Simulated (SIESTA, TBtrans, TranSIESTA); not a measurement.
# Green-function transport: 4 layers of LiF(001) between Ag(100) leads (relaxed at zero bias, lead layers held), part 4 of 4

A study of how the conductance of 4 layers of LiF(001) between Ag(100) leads (relaxed at zero bias, lead layers held) changes with the level of theory. The current runs along the third cell vector; the first and last atoms are layers of the leads.

SIESTA 5.4.2, TranSIESTA 5.4.2 and TBtrans 5.4.2; PBE, numerical atomic orbitals (DZP), PseudoDojo norm-conserving files converted to PSML; other levels are named step by step (the session's first sound run).

So far, transmission at the Fermi level: step 5 (T(E) at 0 V) 5.1e-6; step 7 (case periodic cell) 4.6e-6. Also open channels of the lead: step 5 0.904.

**9. T(E) at 0 V, case basis SZP, periodic cell**

This step: PBE, numerical atomic orbitals (SZP), PseudoDojo norm-conserving files converted to PSML; Hamiltonian of the periodic cell between leads' self-energies (TBtrans 5.4.2).

Input file TBT.fdf:

```
TS.Voltage 0 eV
TBT.HS DEV.TSHS
%block TBT.k
  18 0 0 0.0
  0 18 0 0.0
  0 0 1 0.0
%endblock TBT.k
%block TBT.Contour.line
  from -0.62 eV to 0.62 eV
  delta 0.04 eV
  method mid-rule
%endblock TBT.Contour.line
TBT.T.Bulk true
TBT.DOS.Gf true
TBT.T.Eig 0
TBT.Elecs.Eta 0.0001 eV
%include DEV.fdf
```

Command:

```sh
$ OMP_NUM_THREADS=1 mpirun -n 4 tbtrans TBT.fdf > szp.tbt0.out
```

The log of the run:

```text
[set-up: chosen lines alone; mixer, timer, moment and ruler lines and repeats of a warning are left out throughout]
                           *  WELCOME TO TBtrans  *
reinit: Reading from file TBT.fdf
reinit: System Label: DEV
tbt: Number of transport k-points = 164
tbt: Electronic temperature (reference)             =  300.0000 K
tbt: No applied bias
tbt:           >> Electrodes <<
tbt: >> Left
tbt:   Chemical shift                               =    0.000000 eV
tbt:   Electronic temperature                       =  300.000000 K
[...]
tbt:   Chemical shift                               =    0.000000 eV
tbt:   Electronic temperature                       =  300.000000 K
tbt:   Electrode self-energy imaginary Eta          =  0.1000E-03 eV
ts:              >> TBtrans contour <<
 Left principal cell is perfect!
 Right principal cell is perfect!
Region (12): [A]-device
  [ 5 -- 16 ]
  [ 1 -- 4 ]
  [ 17 -- 20 ]
  [ 12 -- 16 ]
Region (3): [TRI] device region
tbt: [memory] sum of electrode and sparse: 4.032 MB
tbt: Estimated file size of DEV.TBT.nc: 4.179 MB
[...]
Currents (ensure entire Fermi function window):
Left -> Right, V [V] / I [A]:  0.00000     V /  0.00000     A
Left -> Right, V [V] / P [W]:  0.00000     V /  0.00000     W
```

Wall time 26 s (4 MPI ranks of Arm Neoverse V1, shared host); peak memory 0.2 GiB.

One spin. Table of transmission by energy, zero at the Fermi level:

| energy (eV) | transmission |
| --- | --- |
| -0.600 | 3.8e-6 |
| -0.480 | 3.7e-6 |
| -0.320 | 3.6e-6 |
| -0.200 | 3.6e-6 |
| -0.080 | 3.5e-6 |
| 0.000 | 3.5e-6 |
| 0.080 | 3.6e-6 |
| 0.200 | 3.6e-6 |
| 0.320 | 3.7e-6 |
| 0.480 | 3.9e-6 |
| 0.600 | 4.0e-6 |

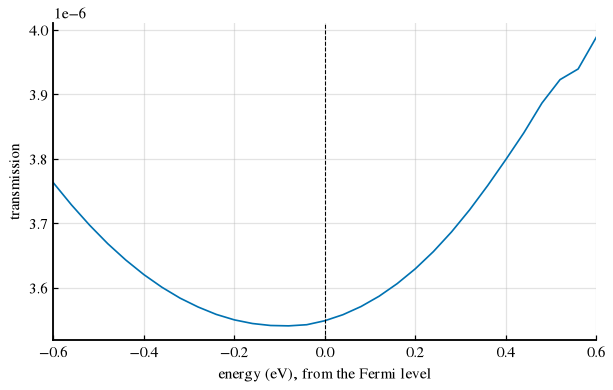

Transmission, plotted against energy.

The conductance is 3.6e-6 G0, 31 % under that of the case PBE, DZP. Per area that is a resistance of 313 Ω µm².

**10. Self-consistent junction, 0 V, case functional LDA, periodic cell**

This step: LDA, numerical atomic orbitals (DZP), PseudoDojo norm-conserving files converted to PSML; periodic run of the junction (SIESTA 5.4.2).

Changed here: functional LDA, periodic cell. The functional moves the levels of the channel against the Fermi level. The electrode was run again at this level first.

Input file DEV.fdf:

```
SystemLabel DEV
NumberOfAtoms 20
NumberOfSpecies 3
%block ChemicalSpeciesLabel
  1 47 Ag
  2 9 F
  3 3 Li
%endblock ChemicalSpeciesLabel
LatticeConstant 1.0 Ang
%block LatticeVectors
  2.934493 0.000000 0.000000
  0.000000 2.934493 0.000000
  0.000000 0.000000 34.375000
%endblock LatticeVectors
AtomicCoordinatesFormat Ang
%block AtomicCoordinatesAndAtomicSpecies
  0.000000 0.000000 1.037500 1
  1.467247 1.467247 3.112500 1
  0.000000 0.000000 5.187500 1
  1.467247 1.467247 7.262500 1
  0.000000 0.000000 9.346991 1
  1.467246 1.467246 11.381166 1
  1.467246 1.467246 14.179296 2
  0.000000 0.000000 14.198478 3
  -0.000000 -0.000000 16.187589 2
  1.467247 1.467247 16.177775 3
  1.467246 1.467246 18.187433 2
  0.000000 0.000000 18.197260 3
  0.000000 0.000000 20.195615 2
  1.467247 1.467247 20.176568 3
  -0.000000 0.000000 22.993995 1
  1.467246 1.467246 25.028060 1
  0.000000 0.000000 27.112500 1
  1.467247 1.467247 29.187500 1
  0.000000 0.000000 31.262500 1
  1.467247 1.467247 33.337500 1
%endblock AtomicCoordinatesAndAtomicSpecies
XC.Functional LDA
XC.Authors PW92
PAO.BasisSize DZP
PAO.EnergyShift 0.01 Ry
PAO.SplitNorm 0.15
Mesh.Cutoff 300 Ry
ElectronicTemperature 300 K
Spin non-polarized
MaxSCFIterations 200
SCF.MustConverge true
SCF.DM.Tolerance 0.0001
SCF.H.Tolerance 0.001 eV
SCF.Mixer.Method Pulay
SCF.Mixer.Weight 0.05
SCF.Mixer.History 10
WriteMullikenPop 1
PAO.Polarization.NonPerturbative true
%block kgrid.MonkhorstPack
  10 0 0 0.0
  0 10 0 0.0
  0 0 2 0.0
%endblock kgrid.MonkhorstPack
%block TS.Elecs
  Left
  Right
%endblock TS.Elecs
%block TS.Elec.Left
  HS ELEC.TSHS
  DM-init bulk
  chemical-potential Left
  semi-inf-direction -A3
  electrode-position 1
  bulk true
  Eta 0.0001 eV
  Out-of-core true
  tbt.Out-of-core false
%endblock TS.Elec.Left
%block TS.Elec.Right
  HS ELEC.TSHS
  DM-init bulk
  chemical-potential Right
  semi-inf-direction +A3
  electrode-position end -1
  bulk true
  Eta 0.0001 eV
  Out-of-core true
  tbt.Out-of-core false
%endblock TS.Elec.Right
%block TS.ChemPots
  Left
  Right
%endblock TS.ChemPots
%block TS.ChemPot.Left
  mu V/2
  contour.eq
    begin
      C-Left
      T-Left
    end
%endblock TS.ChemPot.Left
%block TS.Contour.C-Left
  part circle
  from -110.0 eV + V/2 to -10 kT + V/2
  points 40
  method g-legendre
%endblock TS.Contour.C-Left
%block TS.Contour.T-Left
  part tail
  from prev to inf
  points 10
  method g-fermi
%endblock TS.Contour.T-Left
%block TS.ChemPot.Right
  mu -V/2
  contour.eq
    begin
      C-Right
      T-Right
    end
%endblock TS.ChemPot.Right
%block TS.Contour.C-Right
  part circle
  from -110.0 eV - V/2 to -10 kT - V/2
  points 40
  method g-legendre
%endblock TS.Contour.C-Right
%block TS.Contour.T-Right
  part tail
  from prev to inf
  points 10
  method g-fermi
%endblock TS.Contour.T-Right
TS.Elecs.Neglect.Principal true
TS.Contours.Eq.Pole 2.5 eV
%block TS.Contours.nEq
  neq
%endblock TS.Contours.nEq
%block TS.Contour.nEq.neq
  part line
  from -|V|/2 - 5 kT to |V|/2 + 5 kT
  delta 0.02 eV
  method mid-rule
%endblock TS.Contour.nEq.neq
Diag.ParallelOverK true
SaveElectrostaticPotential true
DM.UseSaveDM true
SolutionMethod diagon
TS.HS.Save true
```

Command:

```sh
$ OMP_NUM_THREADS=1 mpirun -n 4 siesta DEV.fdf > lda.scf0.out
```

The log of the run:

```text
[...]
initatomlists: Number of atoms, orbitals, and projectors:     20   304   300
siesta: k-grid: Number of k-points = 116
Attempting to read DM from file... Failed...
InitMesh: MESH = 32 x 32 x 360 = 368640
[...]
iscf     Eharris(eV)        E_KS(eV)     FreeEng(eV)     dDmax    Ef(eV) dHmax(eV)
[...]
scf:   22   -54054.857702   -54054.857702   -54054.875043  0.000055 -4.039242  0.002941
   scf:   23   -54054.857705   -54054.857703   -54054.875043  0.000073 -4.039306  0.001559
   scf:   24   -54054.857706   -54054.857705   -54054.875043  0.000043 -4.039299  0.001093
   scf:   25   -54054.857706   -54054.857706   -54054.875044  0.000038 -4.039283  0.000471
[...]
SCF Convergence by DM+H criterion
max |DM_out - DM_in|         :     0.0000383860
max |H_out - H_in|      (eV) :     0.0004708997
SCF cycle converged after 25 iterations
siesta:         Total =  -54054.857706
siesta:         Fermi =      -4.039283
Job completed
```

It took 1.8 min on 4 MPI ranks; peak memory 1 GiB.

The potential energy less E_F, planar mean oscillates, so the rows of the table below give means over windows of 2.1 Å about each position, cut where the curve ends. Its first 14 maxima inside the range that stand out by 2 % of the span (Å: eV): 2.1: -0.0214, 4.1: -0.0472, 6.2: -0.0269, 8.2: -0.0862, 10.4: -0.352, 13.0: 3.15, 15.3: 2.11, 17.2: 2.30, 19.2: 2.19, 21.5: 3.14, 24.0: -0.353, 26.1: 0.0974, 28.2: -0.0270, 30.3: -0.0473. Its first 14 minima: 1.1: -23.3, 3.1: -23.1, 5.2: -23.3, 7.3: -23.3, 9.4: -23.4, 11.4: -23.3, 14.2: -10.9, 16.2: -10.8, 18.1: -10.8, 20.1: -10.9, 23.0: -23.3, 25.0: -23.4, 27.0: -22.6, 29.2: -23.3.

Electrostatic, planar mean. Table of potential energy less E_F, planar mean by z; means over each step:

| z (Å) | potential energy less E_F, planar mean (eV) |
| --- | --- |
| 1.05 | -9.61 |
| 3.15 | -9.62 |
| 5.25 | -9.63 |
| 7.35 | -9.60 |
| 9.45 | -9.70 |
| 11.55 | -9.25 |
| 13.65 | -1.90 |
| 15.75 | -2.54 |
| 17.85 | -2.46 |
| 19.95 | -2.42 |
| 22.05 | -4.49 |
| 24.15 | -10.4 |
| 26.25 | -9.73 |
| 28.35 | -9.82 |
| 30.45 | -9.90 |
| 32.55 | -9.83 |

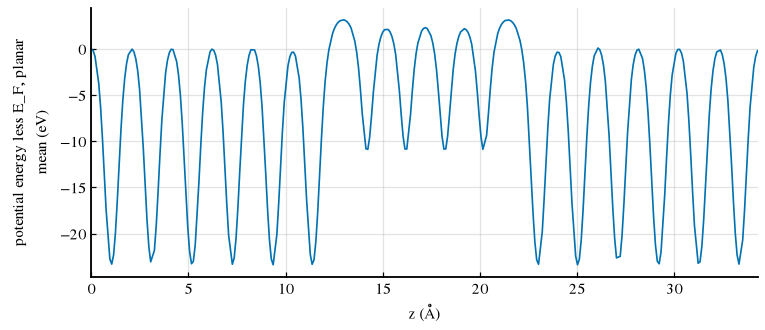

Potential energy less E_F, planar mean, plotted against z.

Counted from each run's Fermi level, the end layer's on-site energies lie 0.017 eV from those of the bulk electrode, a small step on average. The largest force on an atom between the electrode layers is 0.35 eV/Å.

**11. Transmission at zero bias, case functional LDA, periodic cell**

This step: LDA, numerical atomic orbitals (DZP), PseudoDojo norm-conserving files converted to PSML; Hamiltonian of the periodic cell between leads' self-energies (TBtrans 5.4.2).

TBT.fdf is that of step 9.

Command:

```sh
$ OMP_NUM_THREADS=1 mpirun -n 4 tbtrans TBT.fdf > lda.tbt0.out
```

The log of the run:

```text
[set-up: chosen lines alone; mixer, timer, moment and ruler lines and repeats of a warning are left out throughout]
                           *  WELCOME TO TBtrans  *
reinit: Reading from file TBT.fdf
reinit: System Label: DEV
tbt: Number of transport k-points = 164
tbt: Electronic temperature (reference)             =  300.0000 K
tbt: No applied bias
tbt:           >> Electrodes <<
tbt: >> Left
tbt:   Chemical shift                               =    0.000000 eV
tbt:   Electronic temperature                       =  300.000000 K
[...]
tbt:   Chemical shift                               =    0.000000 eV
tbt:   Electronic temperature                       =  300.000000 K
tbt:   Electrode self-energy imaginary Eta          =  0.1000E-03 eV
ts:              >> TBtrans contour <<
 Left principal cell is perfect!
 Right principal cell is perfect!
Region (12): [A]-device
  [ 5 -- 16 ]
  [ 1 -- 4 ]
  [ 17 -- 20 ]
  [ 12 -- 16 ]
Region (4): [TRI] device region
tbt: [memory] sum of electrode and sparse: 6.065 MB
tbt: Estimated file size of DEV.TBT.nc: 5.964 MB
[...]
Currents (ensure entire Fermi function window):
Left -> Right, V [V] / I [A]:  0.00000     V /  0.00000     A
Left -> Right, V [V] / P [W]:  0.00000     V /  0.00000     W
```

Elapsed: 68 s, on 4 MPI ranks; peak memory 0.2 GiB.

One spin. The transmission by energy, zero at the Fermi level:

| energy (eV) | transmission |
| --- | --- |
| -0.600 | 4.9e-6 |
| -0.520 | 5.0e-6 |
| -0.440 | 5.2e-6 |
| -0.400 | 5.2e-6 |
| -0.320 | 5.4e-6 |
| -0.240 | 5.5e-6 |
| -0.160 | 5.7e-6 |
| -0.120 | 5.8e-6 |
| -0.040 | 6.0e-6 |
| 0.000 | 6.1e-6 |
| 0.040 | 6.3e-6 |
| 0.120 | 6.6e-6 |
| 0.160 | 6.7e-6 |
| 0.240 | 7.1e-6 |
| 0.320 | 7.5e-6 |
| 0.400 | 7.8e-6 |
| 0.440 | 8.1e-6 |
| 0.520 | 8.5e-6 |
| 0.600 | 9.0e-6 |

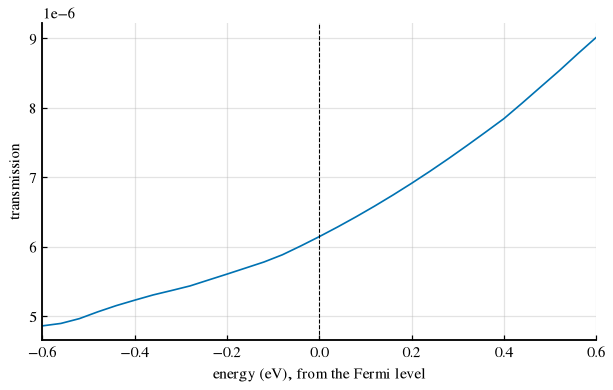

Transmission, plotted against energy.

The conductance is 6.2e-6 G0, 20 % over that of the case PBE, DZP. The thermopower is negative, since T(E) rises through the Fermi level. Per area that is a resistance of 181 Ω µm².

**12. Self-consistent junction, 0 V (run 2)**

This step: PBE, numerical atomic orbitals (DZP), PseudoDojo norm-conserving files converted to PSML; periodic run of the junction (SIESTA 5.4.2).

 The transverse mesh named in this case acts in the transmission step alone.

Changes to DEV.fdf since step 10:

```diff
@@ -37,4 +37,4 @@
 %endblock AtomicCoordinatesAndAtomicSpecies
-XC.Functional LDA
-XC.Authors PW92
+XC.Functional GGA
+XC.Authors PBE
 PAO.BasisSize DZP
```

Command:

```sh
$ OMP_NUM_THREADS=1 mpirun -n 4 siesta DEV.fdf > dense.scf0.out
```

The log of the run:

```text
[...]
initatomlists: Number of atoms, orbitals, and projectors:     20   304   300
siesta: k-grid: Number of k-points = 116
Attempting to read DM from file... Failed...
InitMesh: MESH = 32 x 32 x 360 = 368640
[...]
iscf     Eharris(eV)        E_KS(eV)     FreeEng(eV)     dDmax    Ef(eV) dHmax(eV)
[...]
scf:   24   -54084.342999   -54084.342998   -54084.360138  0.000086 -3.573940  0.002081
   scf:   25   -54084.342999   -54084.342999   -54084.360138  0.000051 -3.573965  0.001769
   scf:   26   -54084.343001   -54084.343000   -54084.360138  0.000087 -3.574006  0.001181
   scf:   27   -54084.343002   -54084.343001   -54084.360138  0.000051 -3.573970  0.000718
[...]
SCF Convergence by DM+H criterion
max |DM_out - DM_in|         :     0.0000507002
max |H_out - H_in|      (eV) :     0.0007175551
SCF cycle converged after 27 iterations
siesta:         Total =  -54084.343001
siesta:         Fermi =      -3.573970
Job completed
```

The job ended after 2 min (4 MPI ranks; peak memory 1 GiB).

The potential energy less E_F, planar mean oscillates, so the rows of the table below give means over windows of 2.1 Å about each position, cut where the curve ends. Its first 14 maxima inside the range that stand out by 2 % of the span (Å: eV): 2.1: -0.528, 4.1: -0.552, 6.2: -0.534, 8.2: -0.589, 10.4: -0.860, 13.0: 2.60, 15.3: 1.56, 17.2: 1.75, 19.2: 1.64, 21.5: 2.59, 24.0: -0.861, 26.1: -0.407, 28.2: -0.534, 30.3: -0.552. Its first 14 minima: 1.1: -23.9, 3.1: -23.6, 5.2: -23.8, 7.3: -23.9, 9.4: -23.9, 11.4: -23.9, 14.2: -11.2, 16.2: -11.2, 18.1: -11.2, 20.1: -11.2, 23.0: -23.9, 25.0: -23.9, 27.0: -23.2, 29.2: -23.8.

Electrostatic, planar mean. Potential energy less E_F, planar mean against z; means over each step:

| z (Å) | potential energy less E_F, planar mean (eV) |
| --- | --- |
| 1.05 | -10.1 |
| 3.15 | -10.1 |
| 5.25 | -10.1 |
| 7.35 | -10.1 |
| 9.45 | -10.2 |
| 11.55 | -9.74 |
| 13.65 | -2.37 |
| 15.75 | -3.01 |
| 17.85 | -2.93 |
| 19.95 | -2.88 |
| 22.05 | -5.01 |
| 24.15 | -10.9 |
| 26.25 | -10.2 |
| 28.35 | -10.3 |
| 30.45 | -10.4 |
| 32.55 | -10.3 |

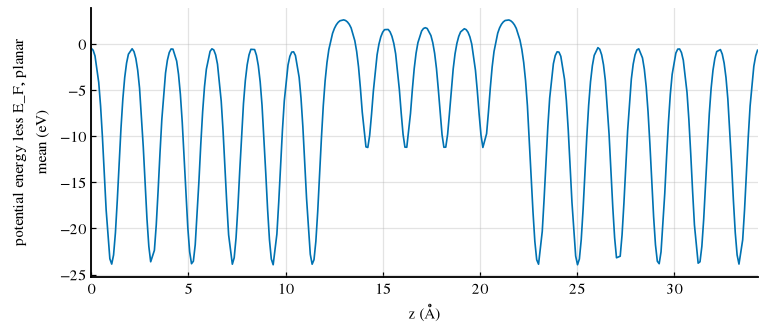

Potential energy less E_F, planar mean, plotted against z.

Counted from each run's Fermi level, the end layer's on-site energies lie 0.018 eV from those of the bulk electrode, a small step on average.

**13. T(E) at 0 V (run 2)**

This step: PBE, numerical atomic orbitals (DZP), PseudoDojo norm-conserving files converted to PSML; Hamiltonian of the periodic cell between leads' self-energies (TBtrans 5.4.2).

Changes to TBT.fdf since step 11:

```diff
@@ -3,4 +3,4 @@
 %block TBT.k
-  18 0 0 0.0
-  0 18 0 0.0
+  36 0 0 0.0
+  0 36 0 0.0
   0 0 1 0.0
```

Command:

```sh
$ OMP_NUM_THREADS=1 mpirun -n 4 tbtrans TBT.fdf > dense.tbt0.out
```

The log of the run:

```text
[set-up: chosen lines alone; mixer, timer, moment and ruler lines and repeats of a warning are left out throughout]
                           *  WELCOME TO TBtrans  *
reinit: Reading from file TBT.fdf
reinit: System Label: DEV
tbt: Number of transport k-points = 650
tbt: Electronic temperature (reference)             =  300.0000 K
tbt: No applied bias
tbt:           >> Electrodes <<
tbt: >> Left
tbt:   Chemical shift                               =    0.000000 eV
tbt:   Electronic temperature                       =  300.000000 K
[...]
tbt:   Chemical shift                               =    0.000000 eV
tbt:   Electronic temperature                       =  300.000000 K
tbt:   Electrode self-energy imaginary Eta          =  0.1000E-03 eV
ts:              >> TBtrans contour <<
 Left principal cell is perfect!
 Right principal cell is perfect!
Region (12): [A]-device
  [ 5 -- 16 ]
  [ 1 -- 4 ]
  [ 17 -- 20 ]
  [ 12 -- 16 ]
Region (4): [TRI] device region
tbt: [memory] sum of electrode and sparse: 6.282 MB
tbt: Estimated file size of DEV.TBT.nc: 23.623 MB
[...]
Currents (ensure entire Fermi function window):
Left -> Right, V [V] / I [A]:  0.00000     V /  0.00000     A
Left -> Right, V [V] / P [W]:  0.00000     V /  0.00000     W
```

Run time: 4.5 min. Hardware: 4 MPI ranks; peak memory 0.3 GiB.

One spin. Transmission against energy, zero at the Fermi level:

| energy (eV) | transmission |
| --- | --- |
| -0.600 | 3.3e-6 |
| -0.480 | 3.5e-6 |
| -0.320 | 3.8e-6 |
| -0.200 | 4.0e-6 |
| -0.080 | 4.3e-6 |
| 0.000 | 4.6e-6 |
| 0.080 | 4.9e-6 |
| 0.200 | 5.4e-6 |
| 0.320 | 6.0e-6 |
| 0.480 | 6.9e-6 |
| 0.600 | 7.7e-6 |

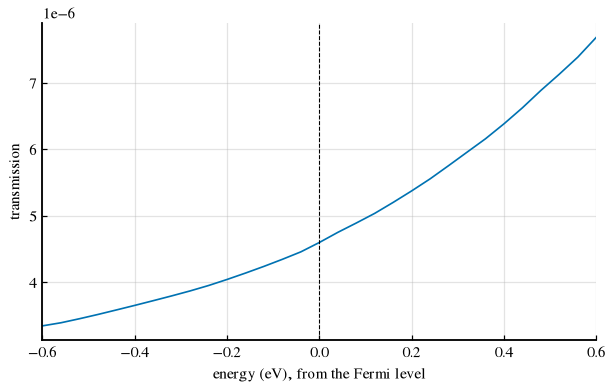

Transmission, plotted against energy.

The conductance is 4.6e-6 G0, 10 % under that of the case PBE, DZP. The thermopower is negative, since T(E) rises through the Fermi level. Per area that is a resistance of 241 Ω µm².

**14. The ladder of levels**

This step: transmission of one junction over levels of basis, functional and code, with cost (SIESTA post-processed).

The levels are set side by side. They share one geometry, unless a row names other leads, so they differ by the settings that each row names.

Times from shared hosts. Ladder, by row:

| level | program | T at E_F, sum over listed spins | conductance (G0) | r.m.s. of T(E) from the first row | core-minutes, all zero-bias steps |
| --- | --- | --- | --- | --- | --- |
| PBE, DZP | TBtrans | 5.13e-6 | 5.14e-6 | 0 | 22.74 |
| periodic cell | TBtrans | 4.61e-6 | 4.61e-6 | 6.69e-7 | 13.6 |
| basis SZP, periodic cell | TBtrans | 3.55e-6 | 3.55e-6 | 1.82e-6 | 5.85 |
| functional LDA, periodic cell | TBtrans | 6.15e-6 | 6.15e-6 | 1.18e-6 | 12.74 |
| periodic cell, transverse k mesh 36×36 | TBtrans | 4.60e-6 | 4.60e-6 | 6.71e-7 | 27 |

1e-10 stands for smaller values and for energies where a level's lead has no channel. Transmission against energy, zero at the Fermi level:

| energy (eV) | PBE, DZP | periodic cell | basis SZP, periodic cell | functional LDA, periodic cell | periodic cell, transverse k mesh … |
| --- | --- | --- | --- | --- | --- |
| -0.600 | 4.4e-6 | 3.3e-6 | 3.8e-6 | 4.9e-6 | 3.3e-6 |
| -0.520 | 4.6e-6 | 3.4e-6 | 3.7e-6 | 5.0e-6 | 3.4e-6 |
| -0.400 | 4.6e-6 | 3.7e-6 | 3.6e-6 | 5.2e-6 | 3.7e-6 |
| -0.320 | 4.7e-6 | 3.8e-6 | 3.6e-6 | 5.4e-6 | 3.8e-6 |
| -0.200 | 4.8e-6 | 4.1e-6 | 3.6e-6 | 5.6e-6 | 4.0e-6 |
| -0.120 | 4.9e-6 | 4.2e-6 | 3.5e-6 | 5.8e-6 | 4.2e-6 |
| 0.000 | 5.1e-6 | 4.6e-6 | 3.5e-6 | 6.1e-6 | 4.6e-6 |
| 0.120 | 5.4e-6 | 5.0e-6 | 3.6e-6 | 6.6e-6 | 5.0e-6 |
| 0.200 | 5.6e-6 | 5.4e-6 | 3.6e-6 | 6.9e-6 | 5.4e-6 |
| 0.320 | 5.9e-6 | 6.0e-6 | 3.7e-6 | 7.5e-6 | 6.0e-6 |
| 0.400 | 6.2e-6 | 6.4e-6 | 3.8e-6 | 7.8e-6 | 6.4e-6 |
| 0.480 | 6.5e-6 | 6.9e-6 | 3.9e-6 | 8.3e-6 | 6.9e-6 |
| 0.600 | 7.3e-6 | 7.7e-6 | 4.0e-6 | 9.0e-6 | 7.7e-6 |

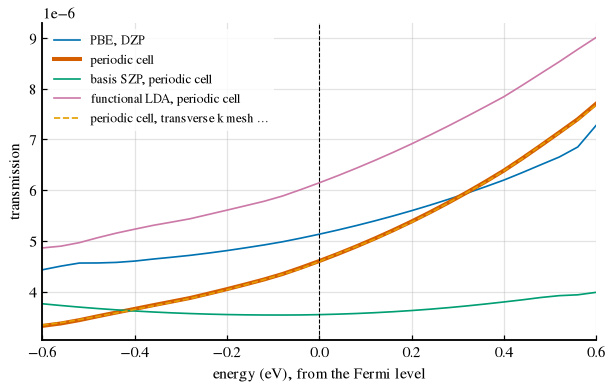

Transmission against energy.

**15. What came out**

```
conductance, PBE, DZP                                                                : 5.1e-6 G₀
conductance, periodic cell                                                           : 4.6e-6 G₀
conductance, basis SZP, periodic cell                                                : 3.6e-6 G₀
conductance, functional LDA, periodic cell                                           : 6.2e-6 G₀
conductance, periodic cell, transverse k mesh 36×36                                  : 4.6e-6 G₀
largest force component left on a free atom in the relaxation shown, at its settings : 0.0232 eV/Å
```

**Reading.** The conductance is 5.1e-6 G0 by PBE, DZP and spans 3.6e-6 (basis SZP, periodic cell) to 6.2e-6 G0 (functional LDA, periodic cell) over the 5 levels of the ladder counted here; side tests aren't counted. So the choice matters moderately. In the case PBE, DZP the junction passes 5.7e-4 % of what the lead's channels allow, which is tunnelling. Among rungs that give a conductance the cost spans 5.8 to 27 core-minutes on shared hosts, where costs within about 30 % count as alike and the number of cycles enters too; no other level comes within 10 % of the conductance by PBE, DZP. T(E) is not on one transverse mesh throughout (18×18 and 36×36), so differences between cases hold the meshes' errors too. TranSIESTA warns that the electrodes have fewer than the 20 k-points along the current that it recommends. The first level has open boundaries; rungs on a periodic cell are best compared with each other, since against an open run the change of boundary enters too. The barrier is strained to the lead's lattice, with one termination and registry; semilocal functionals give it too small a gap. Of the session's 17 records, 4 are not shown: repeated electrode runs and relaxations, cycles of the same form as earlier ones, some side tests of settings, or summaries that rest on unsound runs.

[Logs are printed without paths, hosts, clocks, repeated set-up lines and the standing remarks that a program may print on its own settings, such as how far it seeks lower states.]

[Hosts, paths, dates, database ids (printed as entryN), source tags and the programs' standing remarks are cut or masked in the printed files.]

[The hand estimate by Mott's formula is printed only where it lies within 25 % of the full integral.]
